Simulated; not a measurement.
**Run report: YbP, single-point calculation**

The run: single-point calculation of YbP (2 atoms in the cell). Method and program: DFT PBE, scalar-relativistic, plane waves, PAW, no spin polarisation.

It belongs to a series of runs on one base structure; here: constrained RPA, f model. Figures and captions count atoms from 1; the log counts them from 0 in places.

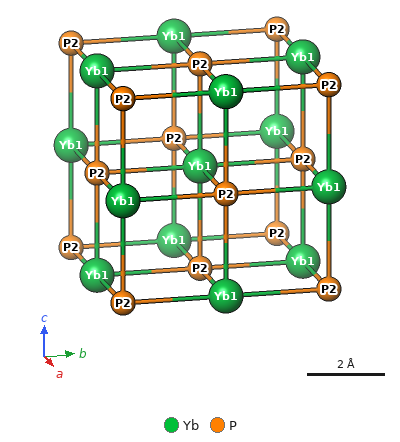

Fig. 1: The structure as given in the input (ball-and-stick view of the cell 4 times as large as that of the calculation, set on its symmetry axes, seen slightly off an axis; atoms are numbered from 1 in the order of the input).

**Input file**
```yaml
crystal:
  lattice:
    - [0.0, 2.7757514941, 2.7757514941]
    - [2.7757514941, 0.0, 2.7757514941]
    - [2.7757514941, 2.7757514941, 0.0]
  atoms:
    - { symbol: Yb, position: [0.5, 0.5, 0.5] }
    - { symbol: P, position: [0.0, 0.0, 0.0] }
basis:
  ecutwfc: 420
  ecutrho_ratio: 4
kpoints:
  mp_grid: { grid: [4, 4, 4] }
hamiltonian:
  xc: pbe
scf:
  occupations: { method: gaussian, width: 0.05 }
  n_extra_bands: 19
output:
  eigenvalues: true
  crpa:
    accuracy: low
    n_empty_bands: 142
    ecut_chi: 150.0
    kmesh: [4, 4, 4]
    target_bands: [v7, v1]
    projections: [{ species: Yb, l: f }]
```

Hardware: 4 threads of Intel Xeon (Emerald Rapids), 16 GiB of memory available, shared host.

Command:
```bash
dft run input.yaml --threads 4 --pin off --max-ram 6144MiB --backend cpu --events-out ev --progress --plain --runs-dir out
```

**What the program printed**
```
Yb: projections on atomic orbitals take those of the free atom [Kr 4d10] 4f14 5s2 5p6 5d0 6s2, of charge +0.00 (hamiltonian.pseudopotentials.projection_atoms); the dataset's partial waves leave at most 1.5e-4 of an orbital's norm unspanned inside its sphere
scf.n_extra_bands = 19 over 15 filled bands (N_el = 29.0): the run solves 34 bands
Engine: dft, x86_64-unknown-linux-gnu
Pseudopotentials: kind: paw
Pseudopotential: Yb, paw, valence charge 24, recommended cutoff 420 eV (normal), Yb.paw
Pseudopotential: P, paw, valence charge 5, recommended cutoff 420 eV (normal), P.paw
Functional definition: PBE
  parameter kappa = 0.804
  parameter beta = 0.06672455060314922
  exchange = pbe_x(kappa = kappa, mu = beta*pi^2/3)
  correlation = pbe_c(beta = beta)
Crystal: 2 atoms, lattice volume = 42.773 Å³
Basis set: ecut = 420 eV, 869 PW (Γ)
Bands: 34, of which v1, the nominal top of the filled ones, is band 15 counted from 1 (14 counted from 0)
Symmetry: 48 space group operations
Space group: Fm-3m (ITA 225), of the structure as read, at distance tolerance 3.5e-5 Å
k-points: 8 of 64
Non-local potential: Yb, projectors of the file, l = 0: 3, l = 1: 2, l = 2: 2, l = 3: 3
Non-local potential: P, projectors of the file, l = 0: 2, l = 1: 2, l = 2: 2
PAW form: soft (Blöchl's): semilocal exchange-correlation on the pseudo side does not see the compensation charge
PAW one-centre angular grid: Yb, 590 points (default); XC on 64 Gauss nodes
PAW one-centre angular grid: P, 110 points (default); XC on 64 Gauss nodes
Initial density: superposition of atomic densities (neutral atoms: chi_scale 0, normalization atom), corrected by the library's trained network
Initial wavefunctions: pseudopotential atomic-orbital guess
Functional: x = pbe(κ = 0.804, μ = 0.2195149727645171), c = pbe(β = 0.06672455060314922)
SCF iter   1: F=—  HF=-14553.100215 eV  |F-HF|=—  |Δ(HF+E_count)|=         —  Δρ=1.52e-2  dr2=9.06e-2  ethr=1.77e-3  ⟨swp⟩=6.0  Hψ=1435  notcnv=0  defer=42
preconditioner: auto → none  [insulator: Δε(μ)=0.136 eV  Ē_g=20.312 eV  σ=0.050 eV  W_gap=0.69  n_scr=14 (ndim 8)  ℏωp=29.5 eV  f_vac=0.000  D(μ)=5.04/eV (n_scr^D=64)  ε∞_Penn≈3.1]
SCF iter   2: F=—  HF=-14553.091730 eV  |F-HF|=—  |Δ(HF+E_count)|=   8.49e-3  Δρ=6.12e-3  dr2=1.64e-2  ethr=3.12e-4  ⟨swp⟩=1.9  Hψ=368  notcnv=0  defer=83
SCF iter   3: F=—  HF=-14553.089438 eV  |F-HF|=—  |Δ(HF+E_count)|=   2.29e-3  Δρ=1.24e-3  dr2=5.18e-4  ethr=5.66e-5  ⟨swp⟩=1.9  Hψ=197  notcnv=0  defer=87
SCF iter   4: F=—  HF=-14553.089344 eV  |F-HF|=—  |Δ(HF+E_count)|=   9.47e-5  Δρ=8.26e-5  dr2=2.89e-6  ethr=1.79e-6  ⟨swp⟩=2.0  Hψ=257  notcnv=0  defer=87
SCF iter   5: F=—  HF=-14553.089348 eV  |F-HF|=—  |Δ(HF+E_count)|=   4.12e-6  Δρ=5.71e-5  dr2=1.18e-6  ethr=9.95e-9  ⟨swp⟩=2.8  Hψ=299  notcnv=0  defer=87
SCF iter   6: F=—  HF=-14553.089348 eV  |F-HF|=—  |Δ(HF+E_count)|=   6.95e-7  Δρ=1.97e-5  dr2=1.29e-7  ethr=4.05e-9  ⟨swp⟩=2.8  Hψ=291  notcnv=0  defer=87
SCF iter   7: F=-14553.089348 eV  HF=-14553.089348 eV  |F-HF|=1.15e-10  |Δ(HF+E_count)|=   8.96e-9  Δρ=2.30e-6  dr2=1.58e-9  ethr=3.45e-10  ⟨swp⟩=9.1  Hψ=1431  notcnv=0
SCF 1 converged in 7 iterations: F = -14553.089348 eV  dr2 = 1.58e-9
  greatest PAW one-centre occupation: 0.997 electrons in one spin orbital (limit 2), on the Yb atom at site 0 (counted from 0), in its partial waves of l = 0
```

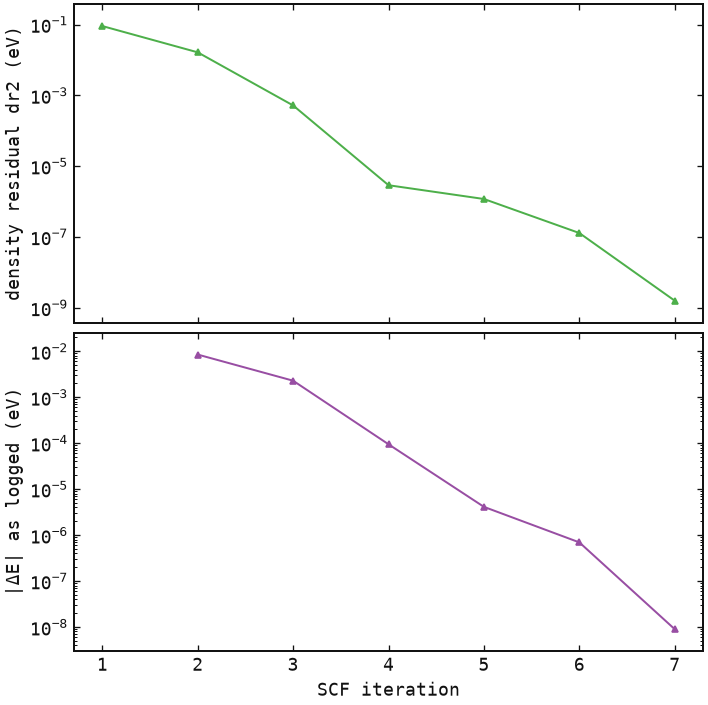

Fig. 2: Convergence of the self-consistent field: density residual dr2 and size of the energy change against the SCF iteration. The residual falls at every step.

```
NSCF: frozen V_eff on 8 k-points
NSCF: frozen V_eff on 64 k-points
cRPA screening: q 1/64
cRPA screening: q 2/64
cRPA screening: q 10/64 (q-point 3)
cRPA screening: q 14/64 (q-point 6)
cRPA screening: q 20/64 (q-point 7)
cRPA screening: q 44/64 (q-point 8)
cRPA screening: q 56/64 (q-point 11)
cRPA screening: q 59/64 (q-point 28)
SCF converged after 7 iterations
Free energy (F): -14553.089348 eV
Harris-Foulkes:  -14553.089348 eV  (|F-HF|=1.15e-10)
Internal energy: -14553.082248 eV  (E = F + TS)
E sigma→0 (E₀):  -14553.085798 eV
Entropy (-TS):   -0.007100 eV (-3.550 meV/atom)
Fermi energy:    11.479306 eV
--- Per-component energies (eV) ---
  E_band       = 59.606102
  E_kinetic    = 435.904954
  E_local      = -6197.284823  (includes V_loc(G=0)·N_el)
  E_nonlocal   = 561.542878
  E_hartree    = 2700.784186
  E_xc         = -230.575069
  E_vxc        = -271.713773  (∫ρ·V_xc dr)
  E_paw        = -7910.615130  (= ΣΔE_a)
  E_vpaw       = 129.592172  (= ΣTr[D̂ρ^β])
  E_aug_tail   = 0.000006  (compensation charges beyond the density's cutoff)
  E_ewald      = -3912.839250
  E_smearing   = -0.007100  (= −TS)
  E_closure    = -0.000000  (closes the sum)
  Σ components = -14553.089348   (vs F -14553.089348, Δ=0.00e0)
--- Band table (eV; the first three rows and the last of 8) ---
  k-point 0: bands = ["-39.4273", "-11.5646", "-11.5646", "-11.5646", "1.0861", "10.7100", "10.7100", "10.7100", "11.1638", "11.1983", "11.1983", "11.1983", "12.9067", "12.9067", "12.9067", "14.2584", "14.2584", "14.2584", "15.1899", "15.1899", "16.5476", "20.9987", "27.1885", "27.1885", "27.1885", "29.0950", "29.0950", "29.0950", "31.5658", "31.5658", "35.1226", "38.4206", "38.4206", "39.4244"]
  k-point 1: bands = ["-39.4235", "-11.6930", "-11.5770", "-11.5770", "1.8900", "9.2856", "10.5197", "10.5197", "11.1527", "11.1536", "11.1536", "11.1998", "11.2899", "11.4951", "11.4951", "14.9682", "15.4871", "15.4871", "17.9595", "17.9595", "19.1655", "22.4839", "23.9802", "23.9802", "24.4152", "27.5621", "27.5621", "30.3790", "33.4377", "33.4377", "34.3461", "34.9355", "34.9355", "39.2809"]
  k-point 2: bands = ["-39.4197", "-11.8161", "-11.5894", "-11.5894", "3.0169", "7.3230", "10.1005", "10.1005", "11.0727", "11.0988", "11.0988", "11.1332", "11.1332", "11.2013", "11.2357", "16.3681", "17.6501", "17.7202", "17.7202", "19.6955", "19.6955", "22.2178", "22.2178", "24.0692", "24.3835", "24.3835", "28.5891", "28.7492", "32.1069", "33.9587", "33.9587", "35.5596", "35.5596", "36.2890"]
  k-point 7: bands = ["-39.4172", "-11.7090", "-11.7090", "-11.6557", "2.7455", "9.4534", "9.5962", "9.5962", "11.0981", "11.0981", "11.1279", "11.1424", "11.1424", "11.2465", "11.2924", "15.7868", "15.7868", "16.3821", "18.7261", "18.8717", "22.2146", "22.8896", "23.1737", "23.1737", "24.9282", "26.8131", "26.8131", "30.5361", "32.3931", "33.5954", "33.5954", "34.2247", "34.5880", "34.5880"]
--- cRPA (band scheme, projected local orbitals): target bands 9..15 (1-based), 7 Wannier function(s), 4×4×4 mesh, 157 bands' worth read of 162 solved, ecut_chi 150.0 eV, v(q+G=0) probe_charge, pair densities all_electron ---
  bands read: the sum over 157 bands ends inside a degenerate multiplet in 18 slots, whose members it reads at an even weight; the widest, k=1: bands 157 to 158 (counted from 1) at 1/2 each
  χ-basis size per q: N_G = 168..190
  window electrons = 13.0000, filled by tetrahedron_uncorrected; constrained ε̄⁻¹(q = 0, 0) head = 0.024798; min gauge Gram eig = 0.1516
  Kanamori averages over each shell's own Wannier functions (sites counted from 0, functions from 1):
    Site 0, 4F, 7 of 7 f orbitals (Wannier functions 1, 2, 3, 4, 5, 6, 7; wannier90's mr 1, 2, 3, 4, 5, 6, 7):
      screened: U = 5.4302 eV, U' = 4.0170 eV, J = 0.6757 eV
      screened f-shell averages: U_bar = F0 = 4.2189 eV, J_bar = 0.8776 eV
      screened, to within: U = 1.8e-1 eV, U' = 1.8e-1 eV, J = 1.1e-2 eV
      screened f-shell averages, to within: U_bar = 1.6e-1 eV, J_bar = 1.5e-2 eV
      bare: V = 31.1267 eV, V' = 29.3173 eV, J = 0.8412 eV
      bare f-shell averages: V_bar = F0 = 29.5758 eV, J_bar = 1.0997 eV
  Hermiticity witness max|P − P†| over intra, direct and exchange elements: 2.13e-14 eV (screened), 1.07e-14 eV (bare)
  Reality witness max|Im| over intra, direct and exchange elements: 3.98e-15 eV (screened), 8.76e-18 eV (bare)
```

**File populations.tsv**
```
format = "dft-crpa/5"
scheme = "band"
gauge = "projected_orbitals"
pair_densities = "all_electron"
projection_atoms = { Yb = "[Kr 4d10] 4f14 5s2 5p6 5d0 6s2" }
channels = "unpolarised"
target_bands = [9, 15] # 1-based inclusive; [v7, v1]
n_wann = 7
kmesh = [4, 4, 4]
coulomb_singularity = "probe_charge" # how the value at q + G = 0 is made
n_bands = 157 # of the sum over states
n_bands_solved = 162 # n_bands and the guard bands above it
multiplets_cut = [{ ik = 1, bands_in_whole_multiplets = 156, multiplet_ends_at = 158 }, { ik = 2, bands_in_whole_multiplets = 156, multiplet_ends_at = 158 }, { ik = 3, bands_in_whole_multiplets = 156, multiplet_ends_at = 158 }, { ik = 4, bands_in_whole_multiplets = 156, multiplet_ends_at = 158 }, { ik = 5, bands_in_whole_multiplets = 156, multiplet_ends_at = 158 }, { ik = 8, bands_in_whole_multiplets = 156, multiplet_ends_at = 158 }, { ik = 12, bands_in_whole_multiplets = 156, multiplet_ends_at = 158 }, { ik = 15, bands_in_whole_multiplets = 156, multiplet_ends_at = 158 }, { ik = 16, bands_in_whole_multiplets = 156, multiplet_ends_at = 158 }, { ik = 17, bands_in_whole_multiplets = 156, multiplet_ends_at = 158 }, { ik = 20, bands_in_whole_multiplets = 156, multiplet_ends_at = 158 }, { ik = 21, bands_in_whole_multiplets = 156, multiplet_ends_at = 158 }, { ik = 32, bands_in_whole_multiplets = 156, multiplet_ends_at = 158 }, { ik = 42, bands_in_whole_multiplets = 156, multiplet_ends_at = 158 }, { ik = 48, bands_in_whole_multiplets = 156, multiplet_ends_at = 158 }, { ik = 51, bands_in_whole_multiplets = 156, multiplet_ends_at = 158 }, { ik = 60, bands_in_whole_multiplets = 156, multiplet_ends_at = 158 }, { ik = 63, bands_in_whole_multiplets = 156, multiplet_ends_at = 158 }] # where n_bands ends inside a multiplet, whose members the sum reads at an even weight
ecut_chi_ev = 150.0 # of the sum over states
n_g_chi_min = 168 # of the sum over states
n_g_chi_max = 190 # of the sum over states
occupation_method = "tetrahedron_uncorrected" # the fill of the pass's bands
window_electrons = 13.000000000000005
eps_inv_head = 0.02479833988177706 # over all bands where the run has bounds, under no bound itself
head_ev = 0.07372760291287311 # what the value at q + G = 0 adds to the screened u_ev, u_prime_ev and u_bar_ev
gauge_min_gram_eig = 0.15156672358257006
accuracy = "low"
bounded_pairs = "on_site"
relative_bound_asked = 0.05 # of a bounded pair's interaction with itself less a negative term about q + G = 0
relative_bound = 0.043975569573464074 # the widest that a transfer ended at; inf where a lower bound tells none
atom_cut_share = 0.01655773377431163 # the most of relative_bound that the cut of the atoms' weakest response takes off q + G = 0
n_iterations_per_q = [2, 2, 1, 2, 2, 2, 1, 1, 1, 1, 2, 1, 2, 1, 1, 2, 2, 2, 1, 1, 2, 2, 1, 1, 1, 1, 1, 1, 1, 1, 1, 1, 1, 1, 2, 1, 1, 1, 1, 1, 2, 1, 1, 1, 1, 1, 1, 1, 2, 1, 1, 2, 1, 1, 1, 1, 1, 1, 1, 1, 2, 1, 1, 2] # Sternheimer iterations of each transfer, or of the one that it is turned from
solved_q = [0, 1, 2, 5, 6, 7, 10, 27] # counted from 0 in that order: the transfers that were solved themselves
n_responses = 154 # of points of the mesh and spins, over the transfers in solved_q
omitted_band_gap_ev = 113.86467685005643 # the levels above the bands read over the highest of their spin channel that holds electrons, at the least
largest_band_residual_ev = 1.2201209059557435e-5
dielectric_floor = 0.9385390695501454 # under the dielectric matrices' eigenvalues off q + G = 0

[[shells]]
site = 0 # counted from 0, as a deck's `site` is
l = "f"
label = "4F" # of the pseudo-atomic shell
wannier_functions = [1, 2, 3, 4, 5, 6, 7] # counted from 1, as the tensor files' indices are
mr = [1, 2, 3, 4, 5, 6, 7] # each function's real harmonic by wannier90's number, 1 to 2l+1, in the order of wannier_functions

[shells.screened]
u_ev = 5.430150673927566
u_prime_ev = 4.017039032979097
j_ev = 0.6757346956017419
u_bar_ev = 4.218912124543165
j_bar_ev = 0.8776077871658088

[shells.screened_half_width]
u_ev = 0.17274802423585722
u_prime_ev = 0.17251273070503365
j_ev = 0.010559167013497553
u_bar_ev = 0.15207447489165596
j_bar_ev = 0.014004758570864435

[shells.bare]
v_ev = 31.126748212008987
v_prime_ev = 29.31727791319916
j_ev = 0.841222494358117
v_bar_ev = 29.575773670171994
j_bar_ev = 1.0997182513309496
```

**Summary**

```json
{"quantity": "outcome", "value": "converged"}
{"quantity": "space group (tolerance 0.01 Å)", "value": "Fm-3m (225)"}
{"quantity": "electrons treated", "value": "29"}
{"quantity": "free energy", "value": "−14553.0893 eV"}
{"quantity": "Fermi energy", "value": "11.479 eV"}
{"quantity": "gap on the k-point mesh", "value": "none (metallic)"}
{"quantity": "wall time", "value": "20 s (CPU time 65 s)"}
{"quantity": "peak memory", "value": "0.75 GiB"}
```

**Notes**

The k-point mesh is coarse for a cell of this size, so the results may not be converged.
